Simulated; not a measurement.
A series of calculations on BN2H7O

### Relaxation

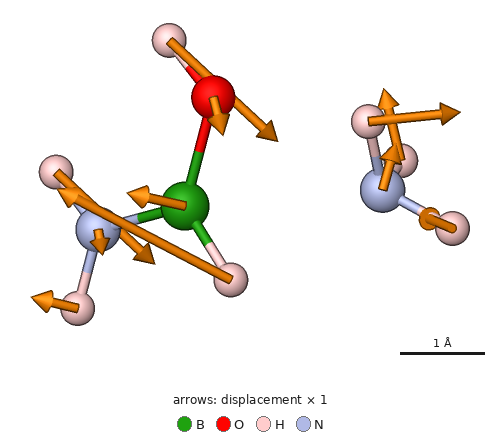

A relaxation of BN2H7O. The starting structure is drawn; orange arrows show the displacements, at their true length. The two geometries are superimposed by the best rigid fit.

The picture is a ball-and-stick view, seen at a tilt.

The run was meant to prepare an end point of a later path (reaction) calculation, from a guessed geometry; whether the relaxed structure still is that end point isn't judged here.

Method: RKS B3LYP-D4/def2-mTZVP.

The input:
```yaml
crystal:
  periodic: [false, false, false]
  atoms:
    - { symbol: B, position_ang: [-0.165936, -0.237721, -0.004818] }
    - { symbol: O, position_ang: [-0.165451, -0.513304, 1.366437] }
    - { symbol: H, position_ang: [-1.014523, -0.833056, 1.699016] }
    - { symbol: H, position_ang: [0.872048, 0.070447, -0.490609] }
    - { symbol: "N", position_ang: [-1.2907, -0.447394, -0.821981] }
    - { symbol: H, position_ang: [-2.216142, -0.684362, -0.491361] }
    - { symbol: H, position_ang: [-1.268917, -0.261879, -1.813083] }
    - { symbol: "N", position_ang: [-0.186764, 2.364427, 0.899553] }
    - { symbol: H, position_ang: [-0.945463, 2.991541, 1.155048] }
    - { symbol: H, position_ang: [0.664532, 2.920521, 0.877153] }
    - { symbol: H, position_ang: [-0.080983, 1.67778, 1.666744] }
basis:
  gaussian: { orbitals: def2-mTZVP }
hamiltonian:
  xc: b3lyp
  dispersion: d4
relax:
  f_tol: 0.03
  max_steps: 50
```

Run as
```bash
dft run input.yaml --threads 2 --pin off --max-ram 3072MiB --backend cpu --events-out ev --progress --plain --runs-dir out
```

**Atoms of which element are displaced furthest, and by how much?**

Hydrogen: up to 2.44 Å, against 0.79 Å for boron.

**What did the optimiser do to the structure, and how much energy did it gain?**

After 40 accepted moves (45 points after the start) the energy has fallen by 0.406 eV. The largest force component goes from 0.6 to 0.014 eV/Å. The line search rejected the trial steps at points 4, 10, 24, 27, 41 of the run, counted from 0. The forces were under the threshold at step 42 (counted from 0), but the run went on from there. The largest move after the best rigid fit is that of H4, 2.44 Å. By element the largest moves are H 2.44 Å, B 0.79 Å, N 0.60 Å, O 0.50 Å. Some distances before and after: B1–O2 1.399 → 1.363 Å, N8–H11 1.035 → 1.017 Å, O2–H3 0.966 → 0.984 Å, B1–H4 1.187 → 1.196 Å. Among the angles between lasting bonds that change: H4–B1–N5 120.0° → 118.0°. Cost: 93 s on 2 threads of Intel(R) Xeon(R) Platinum 8259CL CPU @ 2.50GHz (Skylake/Cascade Lake) (shared host), peak memory 0.2 GiB.

Limits of the set-up: the start holds two separate molecules, 2.2 Å apart at their closest, whose relative position is a soft coordinate.

### Relaxation

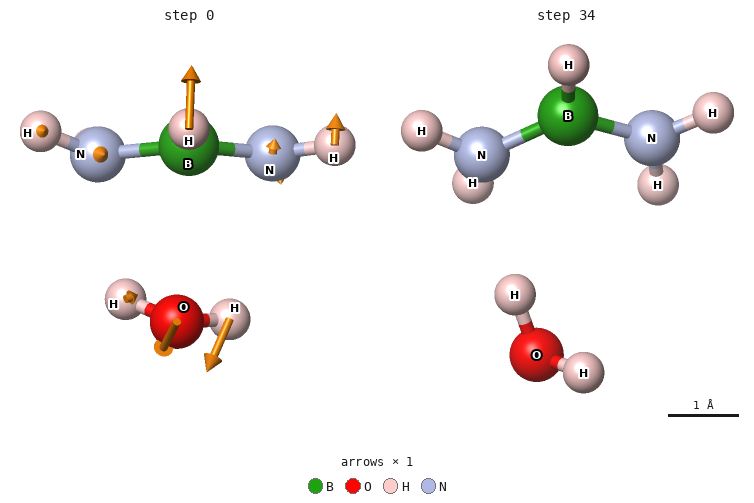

The structure of BN2H7O before (left) and after (right) a relaxation, at one scale. The orange arrows give the displacements, at their true length.

The picture is a ball-and-stick view, seen at a tilt.

The run was meant to prepare an end point of a later path (reaction) calculation, from a guessed geometry; whether the relaxed structure still is that end point isn't judged here.

These are results of RKS B3LYP-D4/def2-mTZVP, not measurements. (no spin polarisation; force threshold 0.03 eV/Å; at most 50 steps)

### Describe what moved and what it gained.

The O atom moves most after the best rigid fit: 1.12 Å. By element the largest moves are O 1.12 Å, H 0.96 Å, B 0.43 Å, N 0.28 Å. Near-neighbour distances that change, for instance: B–N 1.492 → 1.427 Å, H–O 0.985 → 0.974 Å, B–H 1.184 → 1.193 Å. The energy falls by 24.8 kJ/mol in 26 accepted moves (34 points after the start). The largest force component goes from 1.8 to 0.0082 eV/Å. The line search rejected the trial steps at points 4, 9, 14, 18, 20, 23, 24, 33 of the run, counted from 0. The forces were under the threshold at step 15 (counted from 0), but the run went on from there. Cost: 73 s on 2 threads of Intel(R) Xeon(R) Platinum 8259CL CPU @ 2.50GHz (Skylake/Cascade Lake), with other jobs on the host, peak memory 0.21 GiB.

Limits of the set-up: the start holds two separate molecules, 2.3 Å apart at their closest, whose relative position is a soft coordinate.

### Path

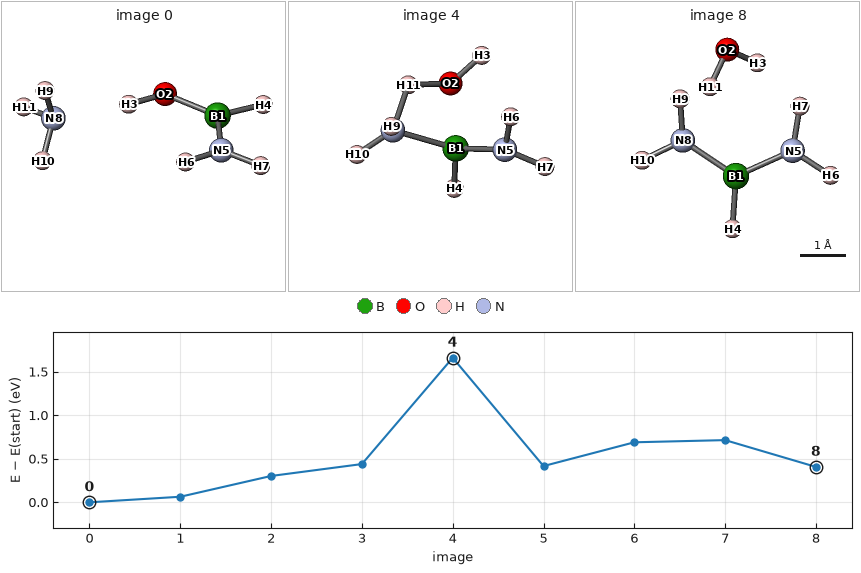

NEB run on BN2H7O. Images are numbered from 0 (start) to 8 (end). The picture is a ball-and-stick view, seen from a free direction.

Method: RKS B3LYP-D4/def2-mTZVP. Set-up: 7 movable images; climbing image; force threshold 0.05 eV/Å; iteration limit 60; starting path through a guess of the saddle point.

**Describe the mechanism and the energy profile.**

The energy climbs by 1.66 eV to image 4 and then falls by 1.25 eV, so the end point sits at +0.41 eV. The profile has 2 maxima (images 4, 7) with a dip at image 5 (+0.42 eV), so the process runs in steps. The path has more than one stage, and so few images may leave a stage unresolved. Breaking: B1–O2 (1.36 → 1.71 at the top → 3.50 Å), N8–H11 (1.02 → 1.31 at the top → 2.11 Å). Forming: B1–N8 (3.74 → 1.58 at the top → 1.43 Å), O2–H11 (3.21 → 1.22 at the top → 0.97 Å). The band converged in 37 iterations. The largest component of the band force went from 130 to 0.043 eV/Å. The climbing image converged on the top of the path. Its vibrational analysis gives one imaginary mode (1440i cm⁻¹), as a transition state must have.

Cost: 8.2 min on 2 threads of Intel(R) Xeon(R) Platinum 8259CL CPU @ 2.50GHz (Skylake/Cascade Lake), on a shared host, peak memory 0.22 GiB.
